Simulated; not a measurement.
# CH6AsB: vertical spin-state energies from a Python script

Which spin state of CH6AsB lies lowest at this geometry? Wanted for CH6AsB: vertical spin-state energies.

Computed with an electronic-structure code, driven from Python. Level of theory: PBE/def2-TZVP.

## (1) The structure

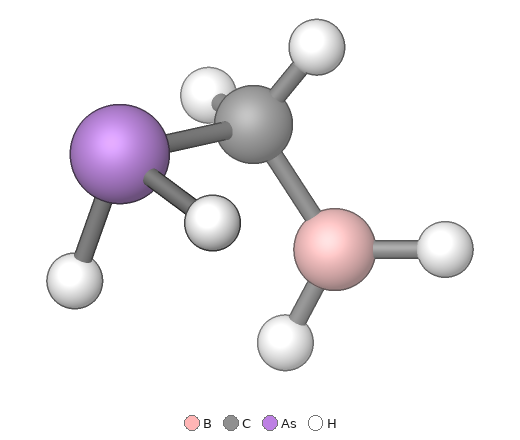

The starting structure, viewed from a chosen angle; boron pink, carbon grey, arsenic purple, hydrogen white.

The script holds or builds the structure itself.

## (2) Script

File spin_ch6asb.py:

```python
from dataclasses import dataclass

import dft as az
from ase import Atoms


@dataclass(frozen=True)
class Settings:
    basis: str = 'def2-TZVP'
    functional: str = 'pbe'


cfg = Settings()

atoms = Atoms(['B', 'C', 'As', 'H', 'H', 'H', 'H', 'H', 'H'], positions=[
    (-1.0718, 0.319, -0.4116),
    (-0.1731, -0.2942, 0.7465),
    (1.7311, -0.3158, 0.2234),
    (-1.109, -0.2008, -1.4718),
    (-1.7136, 1.2906, -0.2127),
    (-0.2895, 0.3171, 1.6652),
    (-0.5057, -1.3315, 0.9566),
    (1.4357, -0.9379, -1.1817),
    (1.6959, 1.1536, -0.3139),
])
ch6asb = az.Crystal.molecule_from_ase(atoms)

model = (
    ch6asb.calculation()
    .basis(gaussian=cfg.basis)
    .functional(cfg.functional)
)
found = {}
for unpaired in [0, 2]:
    summary = model.spin('collinear', total=unpaired).run(threads=1, pin='off').report
    s = unpaired / 2
    found[unpaired] = summary['free_energy_ev']
    print(f'2S+1 = {unpaired + 1}: E = {found[unpaired]:.5f} eV, <S^2> = {abs(summary["mean_field"]["state"]["spin_squared"]):.3f} (pure state {s * (s + 1):.2f})')
lowest = min(found, key=found.get)
for unpaired, e in found.items():
    print(f'multiplicity {unpaired + 1}: {23.060548 * (e - found[lowest]):.1f} kcal/mol above the lowest')
```

## (3) The input behind the calls

The package turns the script's settings into the engine's input (first run):

```yaml
crystal:
  periodic: [false, false, false]
  atoms:
    - { symbol: B, position_ang: [-1.0718, 0.319, -0.4116] }
    - { symbol: C, position_ang: [-0.1731, -0.2942, 0.7465] }
    - { symbol: As, position_ang: [1.7311, -0.3158, 0.2234] }
    - { symbol: H, position_ang: [-1.109, -0.2008, -1.4718] }
    - { symbol: H, position_ang: [-1.7136, 1.2906, -0.2127] }
    - { symbol: H, position_ang: [-0.2895, 0.3171, 1.6652] }
    - { symbol: H, position_ang: [-0.5057, -1.3315, 0.9566] }
    - { symbol: H, position_ang: [1.4357, -0.9379, -1.1817] }
    - { symbol: H, position_ang: [1.6959, 1.1536, -0.3139] }
basis:
  gaussian:
    orbitals: def2-TZVP
hamiltonian:
  xc: pbe
magnetization:
  spin_polarized: true
  initial_magnetization: 0.0
```

## (4) Launch

Run with:

```bash
$ python spin_ch6asb.py
```

Standard output:

```text
2S+1 = 1: E = -62640.02315 eV, <S^2> = 0.000 (pure state 0.00)
2S+1 = 3: E = -62636.05979 eV, <S^2> = 2.005 (pure state 2.00)
multiplicity 1: 0.0 kcal/mol above the lowest
multiplicity 3: 91.4 kcal/mol above the lowest
```

Run time: 17 s. Hardware: 1 thread of Arm Neoverse V2, shared host; peak memory 0.33 GiB.

## (5) Inputs of later runs

The engine's inputs for the other runs:

Run 2, against run 1:

```diff
@@ -20 +20 @@
-  initial_magnetization: 0.0
+  initial_magnetization: 2.0
```

Lines on the test bed's own set-up are left out of the output.

## (6) What each run gave

The 2 runs, in the order started:

```csv
run,2S+1,energy from run 1 (eV),<S²>,SCF cycles,CPU time (s)
1,1,0.0000,0.00,19,5.3
2,3,3.9634,2.00,54,11
```

## (7) What came out

| quantity | value |
| --- | --- |
| runs compared | 2 |
| lowest | run 1 (2S+1 = 1) |
| next above it by | 3.963 eV |

**Reading.** In order: multiplicity 1 (+0.00 eV) and multiplicity 3 (+3.96 eV), all at the one geometry. The geometry is a force-field or estimated start, not a minimum of this method, and the basis set is short of its limit. All parts are taken at fixed geometry, without zero-point energy.
